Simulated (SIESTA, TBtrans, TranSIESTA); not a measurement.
# Pb(111) with the stacking steps - + + -: electron transport, part 2 of 4

Which level of theory is enough for the transmission of Pb(111) with the stacking steps - + + -? The current runs along the third cell vector; the first and last atoms are layers of the leads.

SIESTA 5.4.2, TranSIESTA 5.4.2 and TBtrans 5.4.2; PBE, numerical atomic orbitals (DZP), PseudoDojo norm-conserving files converted to PSML; other levels are named step by step (the session's first sound run).

So far. Step 2 (The electrode): SIESTA lists orbital radii in bohr. The longest on the lead's atoms, 7.64 bohr, is 4.04 Å, so two such orbitals overlap up to 8.09 Å; the nearest atoms of layers two apart are 11.80 Å apart. The projectors of the pseudopotentials let the Hamiltonian reach a little farther than the overlap. Step 3 (Self-consistent junction, 0 V, case PBE, DZP): The open region is not held to a fixed charge; it ends 1.5e-4 electron over neutrality, which is small.

## (4) T(E) at 0 V, case PBE, DZP

This step: PBE, numerical atomic orbitals (DZP), PseudoDojo norm-conserving files converted to PSML; open system by non-equilibrium Green functions (TBtrans 5.4.2).

T(E) comes from the Green function of the saved Hamiltonian with both leads attached, energy by energy.

TBT.fdf

```
TS.Voltage 0 eV
%block TBT.k
  14 0 0 0.0
  0 14 0 0.0
  0 0 1 0.0
%endblock TBT.k
%block TBT.Contour.line
  from -1.02 eV to 1.02 eV
  delta 0.04 eV
  method mid-rule
%endblock TBT.Contour.line
TBT.T.Bulk true
TBT.DOS.Gf true
TBT.T.Eig 0
TBT.Elecs.Eta 0.0001 eV
%include DEV.fdf
```

Run with:

```bash
OMP_NUM_THREADS=1 mpirun -n 4 tbtrans TBT.fdf > dzp.tbt0.out
```

The program printed:

```text
[set-up: chosen lines alone; mixer, timer, moment and ruler lines and repeats of a warning are left out throughout]
                           *  WELCOME TO TBtrans  *
reinit: Reading from file TBT.fdf
reinit: System Label: DEV
tbt: Number of transport k-points = 100
tbt: Electronic temperature (reference)             =  300.0000 K
tbt: No applied bias
tbt:           >> Electrodes <<
tbt: >> Left
tbt:   Chemical shift                               =    0.000000 eV
tbt:   Electronic temperature                       =  300.000000 K
tbt:   Electrode self-energy imaginary Eta          =  0.1000E-03 eV
tbt: >> Right
tbt:   Chemical shift                               =    0.000000 eV
tbt:   Electronic temperature                       =  300.000000 K
tbt:   Electrode self-energy imaginary Eta          =  0.1000E-03 eV
ts:              >> TBtrans contour <<
 Left principal cell is perfect!
 Right principal cell is perfect!
Region (10): [A]-device
  [ 4 -- 13 ]
  [ 1 -- 3 ]
  [ 4 -- 5 ]
  [ 14 -- 16 ]
  [ 12 -- 13 ]
Region (6): [TRI] device region
tbt: [memory] sum of electrode and sparse: 5.883 MB
tbt: Estimated file size of DEV.TBT.nc: 5.669 MB
[...]
Currents (ensure entire Fermi function window):
Left -> Right, V [V] / I [A]:  0.00000     V /  0.00000     A
Left -> Right, V [V] / P [W]:  0.00000     V /  0.00000     W
```

Elapsed: 47 s, on 4 MPI ranks of Arm Neoverse N1, shared host; peak memory 0.18 GiB.

This step gave:

| Property | Result |
| --- | --- |
| transmission at the Fermi level | 1.062 |
| open channels of the lead | 1.229 |
| conductance | 1.038 G₀ |
| conductance per area | 7.34e14 S/m² |

One spin. Transmission against energy, zero at the Fermi level:

```csv
energy (eV),transmission
-1.000,0.926
-0.840,0.933
-0.680,0.962
-0.520,1.04
-0.400,1.03
-0.240,1.00
-0.200,1.02
-0.080,0.984
0.000,1.06
0.040,1.06
0.080,1.04
0.240,1.02
0.400,1.02
0.520,1.04
0.680,0.906
0.840,1.01
1.000,1.13
```

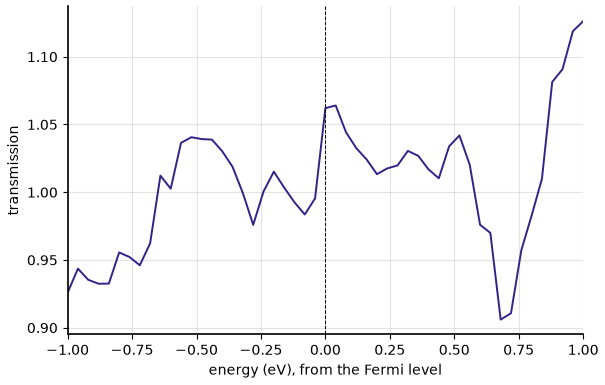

Transmission, plotted against energy.

At the mean Fermi level; k in fractions of b1, b2. Transmission by k, the first 40 of 100 rows:

```csv
k1,k2,weight,t
-0.4286,-4.38e-18,0.0102,0.9997
-0.3571,3.06e-17,0.0102,1.755
-0.2857,-3.45e-18,0.0102,1.927
-0.2143,-2.19e-18,0.0102,0.9999
-0.1429,-1.73e-18,0.0102,0.9999
-0.07143,-8.63e-19,0.0102,0.9999
0,0,0.005102,0.9999
0.5,-2.40e-18,0.005102,3.51e-10
-0.4286,0.07143,0.0102,0.9149
-0.3571,0.07143,0.0102,0.99
-0.2857,0.07143,0.0102,1.941
-0.2143,0.07143,0.0102,0.676
-0.1429,0.07143,0.0102,0.9999
-0.07143,0.07143,0.0102,0.9999
0,0.07143,0.0102,0.9999
0.07143,0.07143,0.0102,0.9999
0.1429,0.07143,0.0102,0.9999
0.2143,0.07143,0.0102,0.9999
0.2857,0.07143,0.0102,0.6761
0.3571,0.07143,0.0102,1.941
0.4286,0.07143,0.0102,0.99
0.5,0.07143,0.0102,0.9149
-0.4286,0.1429,0.0102,2.76e-9
-0.3571,0.1429,0.0102,0.9879
-0.2857,0.1429,0.0102,0.9828
-0.2143,0.1429,0.0102,1.81
-0.1429,0.1429,0.0102,0.9998
-0.07143,0.1429,0.0102,0.9999
0,0.1429,0.0102,0.9999
0.07143,0.1429,0.0102,0.9999
0.1429,0.1429,0.0102,0.9999
0.2143,0.1429,0.0102,0.9999
0.2857,0.1429,0.0102,0.9998
0.3571,0.1429,0.0102,1.81
0.4286,0.1429,0.0102,0.9828
0.5,0.1429,0.0102,0.9879
-0.4286,0.2143,0.0102,1.25
-0.3571,0.2143,0.0102,1.25
-0.2857,0.2143,0.0102,0.9821
-0.2143,0.2143,0.0102,0.8376
```

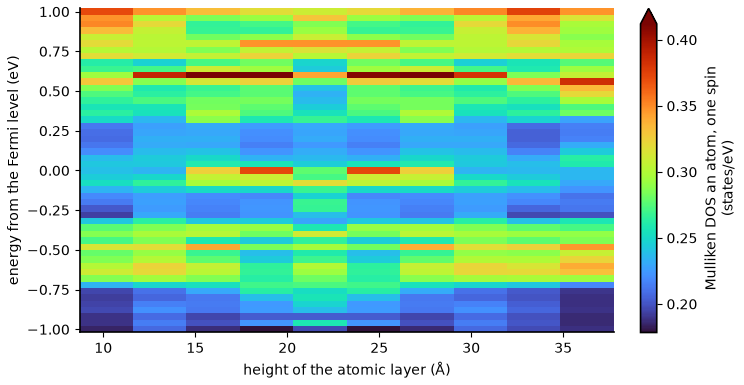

Mulliken DOS an atom, one spin over height of the atomic layer and energy from the Fermi level.

One spin. Open channels of the lead against energy, zero at the Fermi level:

```csv
energy (eV),open channels of the lead
-1.000,1.05
-0.880,1.05
-0.760,1.05
-0.640,1.23
-0.520,1.29
-0.400,1.26
-0.280,1.11
-0.160,1.17
-0.040,1.23
0.000,1.23
0.040,1.29
0.160,1.26
0.280,1.26
0.400,1.35
0.520,1.44
0.640,1.38
0.760,1.38
0.880,1.47
1.000,1.54
```

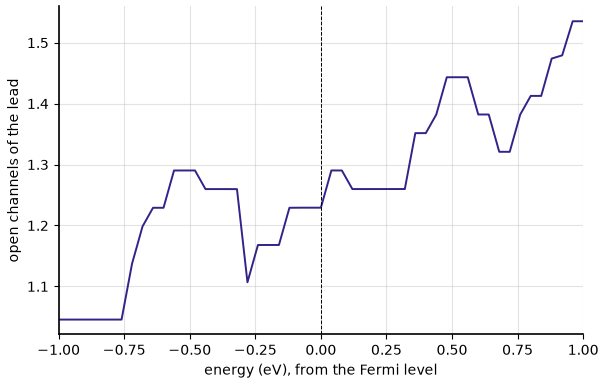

Open channels of the lead against energy.

The density of states, device has structure finer than the step of the table below, so its rows give means over 0.1 eV, whole bins alone (the curve runs from -1 to 1 eV). Peaks (eV: height): -0.60: 3.04, -0.48: 3.16, -0.40: 2.94, 0.00: 2.85, 0.60: 3.77, 0.80: 3.20.

One spin; device region. The density of states, device by energy, zero at the Fermi level; means over each step:

```csv
energy (eV),"density of states, device (states/eV)"
-0.9,2.08
-0.8,2.19
-0.7,2.67
-0.6,2.96
-0.5,2.89
-0.4,2.84
-0.3,2.38
-0.2,2.24
-0.1,2.58
0.0,2.71
0.1,2.36
0.2,2.23
0.3,2.42
0.4,2.69
0.5,2.81
0.6,3.28
0.7,2.90
0.8,3.08
0.9,2.99
```

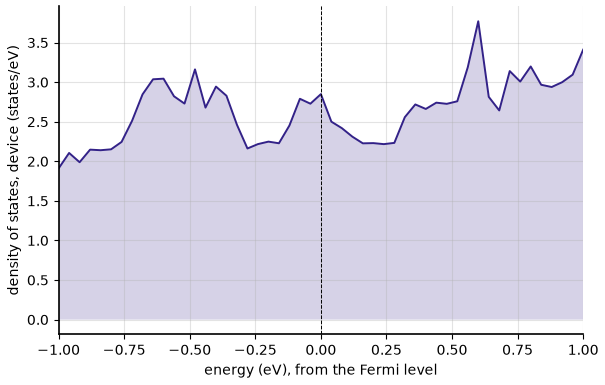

Density of states, device against energy.

The conductance is 1.04 G0. By hand: With G0 = 2e²/h = 77.48 µS, G = 1.04 × 77.48 µS = 80.4 µS, a resistance of 12.4 kΩ a cell. Per area that is a resistance of 0.00136 Ω µm², or 0.229 fΩ m² once the contact resistance of the lead's 1.248 channels (thermal mean) is taken off.

## (5) Self-consistent junction, 0 V, case basis TZP, energy shift 0.002 Ry

This step: PBE, numerical atomic orbitals (TZP), PseudoDojo norm-conserving files converted to PSML; open system by non-equilibrium Green functions (TranSIESTA 5.4.2).

Changed here: basis TZP, energy shift 0.002 Ry. A smaller basis is cheaper as a rule and a larger one more complete; the conductance shows what that is worth. The electrode was run again at this level first.

DEV.fdf

```
SystemLabel DEV
NumberOfAtoms 16
NumberOfSpecies 1
%block ChemicalSpeciesLabel
  1 82 Pb
%endblock ChemicalSpeciesLabel
LatticeConstant 1.0 Ang
%block LatticeVectors
  3.556747 0.000000 0.000000
  1.778374 3.080233 0.000000
  0.000000 0.000000 46.465150
%endblock LatticeVectors
AtomicCoordinatesFormat Ang
%block AtomicCoordinatesAndAtomicSpecies
  0.000000 0.000000 1.452036 1
  1.778374 1.026744 4.356108 1
  3.556747 2.053489 7.260180 1
  0.000000 0.000000 10.164251 1
  1.778374 1.026744 13.068323 1
  3.556747 2.053489 15.972395 1
  1.778374 1.026744 18.876467 1
  3.556747 2.053489 21.780539 1
  0.000000 0.000000 24.684611 1
  3.556747 2.053489 27.588683 1
  0.000000 0.000000 30.492754 1
  1.778374 1.026744 33.396826 1
  3.556747 2.053489 36.300898 1
  0.000000 0.000000 39.204970 1
  1.778374 1.026744 42.109042 1
  3.556747 2.053489 45.013114 1
%endblock AtomicCoordinatesAndAtomicSpecies
XC.Functional GGA
XC.Authors PBE
PAO.BasisSize TZP
PAO.EnergyShift 0.002 Ry
PAO.SplitNorm 0.15
Mesh.Cutoff 250 Ry
ElectronicTemperature 300 K
Spin non-polarized
MaxSCFIterations 200
SCF.MustConverge true
SCF.DM.Tolerance 0.002
SCF.H.Tolerance 0.03 eV
TS.SCF.DM.Tolerance 0.0001
TS.SCF.H.Tolerance 2.205e-04 Ry
SCF.Mixer.Method Pulay
SCF.Mixer.Weight 0.05
SCF.Mixer.History 10
WriteMullikenPop 1
%block kgrid.MonkhorstPack
  8 0 0 0.0
  0 8 0 0.0
  0 0 2 0.0
%endblock kgrid.MonkhorstPack
%block TS.Elecs
  Left
  Right
%endblock TS.Elecs
%block TS.Elec.Left
  HS ELEC.TSHS
  DM-init bulk
  chemical-potential Left
  semi-inf-direction -A3
  electrode-position 1
  bulk true
  Eta 0.0001 eV
  Out-of-core true
  tbt.Out-of-core false
%endblock TS.Elec.Left
%block TS.Elec.Right
  HS ELEC.TSHS
  DM-init bulk
  chemical-potential Right
  semi-inf-direction +A3
  electrode-position end -1
  bulk true
  Eta 0.0001 eV
  Out-of-core true
  tbt.Out-of-core false
%endblock TS.Elec.Right
%block TS.ChemPots
  Left
  Right
%endblock TS.ChemPots
%block TS.ChemPot.Left
  mu V/2
  contour.eq
    begin
      C-Left
      T-Left
    end
%endblock TS.ChemPot.Left
%block TS.Contour.C-Left
  part circle
  from -40.0 eV + V/2 to -10 kT + V/2
  points 25
  method g-legendre
%endblock TS.Contour.C-Left
%block TS.Contour.T-Left
  part tail
  from prev to inf
  points 10
  method g-fermi
%endblock TS.Contour.T-Left
%block TS.ChemPot.Right
  mu -V/2
  contour.eq
    begin
      C-Right
      T-Right
    end
%endblock TS.ChemPot.Right
%block TS.Contour.C-Right
  part circle
  from -40.0 eV - V/2 to -10 kT - V/2
  points 25
  method g-legendre
%endblock TS.Contour.C-Right
%block TS.Contour.T-Right
  part tail
  from prev to inf
  points 10
  method g-fermi
%endblock TS.Contour.T-Right
TS.Elecs.Neglect.Principal true
TS.Contours.Eq.Pole 2.5 eV
%block TS.Contours.nEq
  neq
%endblock TS.Contours.nEq
%block TS.Contour.nEq.neq
  part line
  from -|V|/2 - 5 kT to |V|/2 + 5 kT
  delta 0.02 eV
  method mid-rule
%endblock TS.Contour.nEq.neq
Diag.ParallelOverK true
SaveElectrostaticPotential true
DM.UseSaveDM true
SolutionMethod transiesta
TS.Voltage 0 eV
TS.SCF.dQ.Converge false
TS.Contours.nEq.Eta 0.005 eV
```

Run with:

```bash
OMP_NUM_THREADS=1 mpirun -n 4 siesta DEV.fdf > long.scf0.out
```

The program printed:

```text
[...]
initatomlists: Number of atoms, orbitals, and projectors:     16   352   288
siesta: k-grid: Number of k-points = 77
ts: Voltage                                         =    0.0000 Volts
Attempting to read DM, EDM from TSDE file... Failed...
Attempting to read DM from file... Failed...
InitMesh: MESH = 30 x 30 x 450 = 405000
[...]
iscf     Eharris(eV)        E_KS(eV)     FreeEng(eV)     dDmax    Ef(eV) dHmax(eV)
[...]
ts-scf:   27   -33914.335900   -33914.334549   -33914.334549  0.000064 -4.462954  0.003405
[...]
ts-scf:   29   -33914.330730   -33914.332356   -33914.332356  0.000107 -4.462954  0.003752
ts-q:   139.561    41.558     0.440    41.558     0.441 -0.302E-03
ts-scf:   30   -33914.334669   -33914.333501   -33914.333501  0.000057 -4.462954  0.000814
[...]
SCF Convergence by DM+H criterion
max |DM_out - DM_in|         :     0.0000566548
max |H_out - H_in|      (eV) :     0.0008140793
     Q(TS) - Q(dev)          :    -0.0003017510
SCF cycle converged after 30 iterations
Total charge                  [Q]  :    223.99970
Excess charge                [dQ]  : -3.01751E-04
siesta:         Total =  -30640.140955
siesta:         Fermi =      -4.462954
Job completed
```

It took 11 min on 4 MPI ranks; peak memory 1.6 GiB.

The open region is not held to a fixed charge; it ends 3.0e-4 electron under neutrality, which is small.

## (6) T(E) at 0 V, case basis TZP, energy shift 0.002 Ry

This step: PBE, numerical atomic orbitals (TZP), PseudoDojo norm-conserving files converted to PSML; open system by non-equilibrium Green functions (TBtrans 5.4.2).

TBT.fdf is that of step 4.

Run with:

```bash
OMP_NUM_THREADS=1 mpirun -n 4 tbtrans TBT.fdf > long.tbt0.out
```

The program printed:

```text
[set-up: chosen lines alone; mixer, timer, moment and ruler lines and repeats of a warning are left out throughout]
                           *  WELCOME TO TBtrans  *
reinit: Reading from file TBT.fdf
reinit: System Label: DEV
tbt: Number of transport k-points = 100
tbt: Electronic temperature (reference)             =  300.0000 K
tbt: No applied bias
tbt:           >> Electrodes <<
tbt: >> Left
tbt:   Chemical shift                               =    0.000000 eV
tbt:   Electronic temperature                       =  300.000000 K
[...]
Overlap          :  S(64,11372)|@R=2 =   0.00
 Right principal cell is extending out with 384 elements:
    Atom 1 connects with atom 3
    Orbital 20 connects with orbital 64
    Hamiltonian value: |H(20,21382)|@R=-2 =  0.930E-15 eV
    Overlap          :  S(20,21382)|@R=-2 =   0.00
Region (10): [A]-device
  [ 4 -- 13 ]
  [ 1 -- 3 ]
  [ 4 -- 7 ]
  [ 14 -- 16 ]
  [ 10 -- 13 ]
Region (3): [TRI] device region
tbt: [memory] sum of electrode and sparse: 22.028 MB
tbt: Estimated file size of DEV.TBT.nc: 6.916 MB
[...]
Currents (ensure entire Fermi function window):
Left -> Right, V [V] / I [A]:  0.00000     V /  0.00000     A
Left -> Right, V [V] / P [W]:  0.00000     V /  0.00000     W
```

It took 95 s on 4 MPI ranks; peak memory 0.25 GiB.

One spin. The transmission by energy, zero at the Fermi level:

```csv
energy (eV),transmission
-1.000,0.921
-0.840,0.926
-0.680,0.951
-0.520,1.03
-0.400,1.03
-0.240,0.981
-0.080,0.984
0.000,1.04
0.040,1.06
0.080,1.03
0.240,1.01
0.360,1.03
0.400,1.02
0.520,1.03
0.680,0.906
0.840,0.996
0.960,1.11
1.000,1.08
```

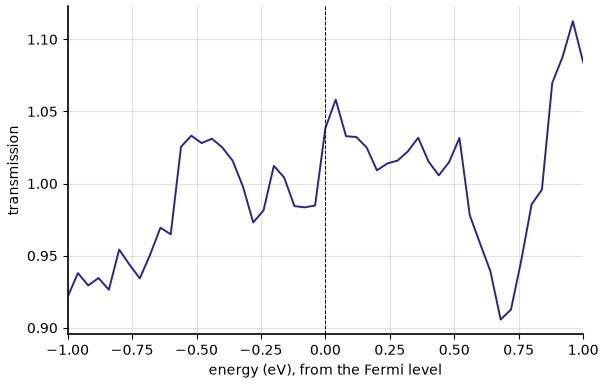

Transmission, plotted against energy.

The conductance is 1.02 G0, 1.3 % under that of the case PBE, DZP. Per area that is a resistance of 0.00138 Ω µm², or 0.244 fΩ m² once the contact resistance of the lead's 1.245 channels (thermal mean) is taken off.

## (7) Self-consistent junction, 0 V, case basis SZ

This step: PBE, numerical atomic orbitals (SZ), PseudoDojo norm-conserving files converted to PSML; open system by non-equilibrium Green functions (TranSIESTA 5.4.2).

Changed here: basis SZ. A smaller basis is cheaper as a rule and a larger one more complete; the conductance shows what that is worth. The electrode was run again at this level first.

Edit DEV.fdf of step 5 so:

```diff
@@ -33,4 +33,4 @@
 XC.Authors PBE
-PAO.BasisSize TZP
-PAO.EnergyShift 0.002 Ry
+PAO.BasisSize SZ
+PAO.EnergyShift 0.01 Ry
 PAO.SplitNorm 0.15
```

Run with:

```bash
OMP_NUM_THREADS=1 mpirun -n 4 siesta DEV.fdf > sz.scf0.out
```

The program printed:

```text
[...]
initatomlists: Number of atoms, orbitals, and projectors:     16   144   288
siesta: k-grid: Number of k-points = 77
ts: Voltage                                         =    0.0000 Volts
Attempting to read DM, EDM from TSDE file... Failed...
Attempting to read DM from file... Failed...
InitMesh: MESH = 30 x 30 x 450 = 405000
[...]
iscf     Eharris(eV)        E_KS(eV)     FreeEng(eV)     dDmax    Ef(eV) dHmax(eV)
[...]
ts-scf:   10   -33960.888482   -33960.883991   -33960.883991  0.000212 -3.114230  0.045512
[...]
ts-scf:   12   -33960.876546   -33960.879155   -33960.879155  0.000058 -3.114230  0.058743
ts-q:   139.638    41.634     0.365    41.634     0.363 -0.237E-03
ts-scf:   13   -33960.885429   -33960.882220   -33960.882220  0.000074 -3.114230  0.001635
[...]
SCF Convergence by DM+H criterion
max |DM_out - DM_in|         :     0.0000735271
max |H_out - H_in|      (eV) :     0.0016352739
     Q(TS) - Q(dev)          :    -0.0002374089
SCF cycle converged after 13 iterations
Total charge                  [Q]  :    223.99976
Excess charge                [dQ]  : -2.37409E-04
siesta:         Total =  -30613.651123
siesta:         Fermi =      -3.114230
Job completed
```

The job ended after 28 s (4 MPI ranks; peak memory 0.73 GiB).

The open region is not held to a fixed charge; it ends 2.4e-4 electron under neutrality, which is small.

## (8) T(E) at 0 V, case basis SZ

This step: PBE, numerical atomic orbitals (SZ), PseudoDojo norm-conserving files converted to PSML; open system by non-equilibrium Green functions (TBtrans 5.4.2).

TBT.fdf is that of step 6.

Run with:

```bash
OMP_NUM_THREADS=1 mpirun -n 4 tbtrans TBT.fdf > sz.tbt0.out
```

The program printed:

```text
[set-up: chosen lines alone; mixer, timer, moment and ruler lines and repeats of a warning are left out throughout]
                           *  WELCOME TO TBtrans  *
reinit: Reading from file TBT.fdf
reinit: System Label: DEV
tbt: Number of transport k-points = 100
tbt: Electronic temperature (reference)             =  300.0000 K
tbt: No applied bias
tbt:           >> Electrodes <<
tbt: >> Left
tbt:   Chemical shift                               =    0.000000 eV
tbt:   Electronic temperature                       =  300.000000 K
[...]
tbt:   Electronic temperature                       =  300.000000 K
tbt:   Electrode self-energy imaginary Eta          =  0.1000E-03 eV
ts:              >> TBtrans contour <<
 Left principal cell is perfect!
 Right principal cell is perfect!
Region (10): [A]-device
  [ 4 -- 13 ]
  [ 1 -- 3 ]
  [ 4 -- 5 ]
  [ 14 -- 16 ]
  [ 12 -- 13 ]
Region (6): [TRI] device region
tbt: [memory] sum of electrode and sparse: 0.989 MB
tbt: Estimated file size of DEV.TBT.nc: 2.867 MB
[...]
Currents (ensure entire Fermi function window):
Left -> Right, V [V] / I [A]:  0.00000     V /  0.00000     A
Left -> Right, V [V] / P [W]:  0.00000     V /  0.00000     W
```

The job ended after 9.6 s (4 MPI ranks; peak memory 0.19 GiB).

One spin. Table of transmission by energy, zero at the Fermi level:

```csv
energy (eV),transmission
-1.000,0.935
-0.880,0.948
-0.800,0.995
-0.760,0.976
-0.640,1.11
-0.520,1.07
-0.400,1.03
-0.280,1.03
-0.240,1.03
-0.160,1.01
-0.040,1.03
0.000,1.10
0.040,1.09
0.160,1.02
0.280,1.02
0.400,1.01
0.520,1.03
0.640,0.976
0.760,0.897
0.880,0.951
1.000,1.04
```

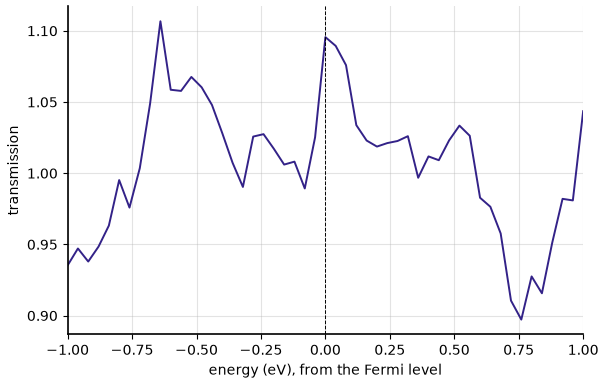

Transmission against energy.

The conductance is 1.07 G0, 2.6 % over that of the case PBE, DZP. Per area that is a resistance of 0.00133 Ω µm², or 0.214 fΩ m² once the contact resistance of the lead's 1.270 channels (thermal mean) is taken off.

## (9) Self-consistent junction, 0 V, case periodic cell

This step: PBE, numerical atomic orbitals (DZP), PseudoDojo norm-conserving files converted to PSML; periodic run of the junction (SIESTA 5.4.2).

Changed here: periodic cell. A periodic run needs no contour and no self-energies in its cycle; at zero bias it agrees with the open one where the leads screen well.

Edit DEV.fdf of step 7 so:

```diff
@@ -33,3 +33,3 @@
 XC.Authors PBE
-PAO.BasisSize SZ
+PAO.BasisSize DZP
 PAO.EnergyShift 0.01 Ry
@@ -41,6 +41,4 @@
 SCF.MustConverge true
-SCF.DM.Tolerance 0.002
-SCF.H.Tolerance 0.03 eV
-TS.SCF.DM.Tolerance 0.0001
-TS.SCF.H.Tolerance 2.205e-04 Ry
+SCF.DM.Tolerance 0.0001
+SCF.H.Tolerance 0.001 eV
 SCF.Mixer.Method Pulay
@@ -138,5 +136,3 @@
 DM.UseSaveDM true
-SolutionMethod transiesta
-TS.Voltage 0 eV
-TS.SCF.dQ.Converge false
-TS.Contours.nEq.Eta 0.005 eV
+SolutionMethod diagon
+TS.HS.Save true
```

Run with:

```bash
OMP_NUM_THREADS=1 mpirun -n 4 siesta DEV.fdf > periodic.scf0.out
```

The program printed:

```text
[...]
initatomlists: Number of atoms, orbitals, and projectors:     16   288   288
siesta: k-grid: Number of k-points = 77
Attempting to read DM from file... Failed...
InitMesh: MESH = 30 x 30 x 450 = 405000
[...]
iscf     Eharris(eV)        E_KS(eV)     FreeEng(eV)     dDmax    Ef(eV) dHmax(eV)
[...]
scf:   14   -30630.200575   -30630.200588   -30630.220310  0.000441 -3.207742  0.003761
   scf:   15   -30630.200586   -30630.200587   -30630.220311  0.000019 -3.207912  0.001802
   scf:   16   -30630.200584   -30630.200586   -30630.220312  0.000030 -3.208225  0.001489
   scf:   17   -30630.200589   -30630.200587   -30630.220313  0.000065 -3.208287  0.000509
[...]
SCF Convergence by DM+H criterion
max |DM_out - DM_in|         :     0.0000650151
max |H_out - H_in|      (eV) :     0.0005093870
SCF cycle converged after 17 iterations
siesta:         Total =  -30630.200587
siesta:         Fermi =      -3.208287
Job completed
```

The job ended after 88 s (4 MPI ranks; peak memory 0.96 GiB).

Counted from each run's Fermi level, the end layer's on-site energies lie 0.0076 eV from those of the bulk electrode, a small step on average.

(Part 2 of 4 ends here.)

[Logs are printed without paths, hosts, clocks, repeated set-up lines and the standing remarks that a program may print on its own settings, such as how far it seeks lower states.]

[Hosts, paths, dates, database ids (printed as entryN), source tags and the programs' standing remarks are cut or masked in the printed files.]

[The hand estimate by Mott's formula is printed only where it lies within 25 % of the full integral.]
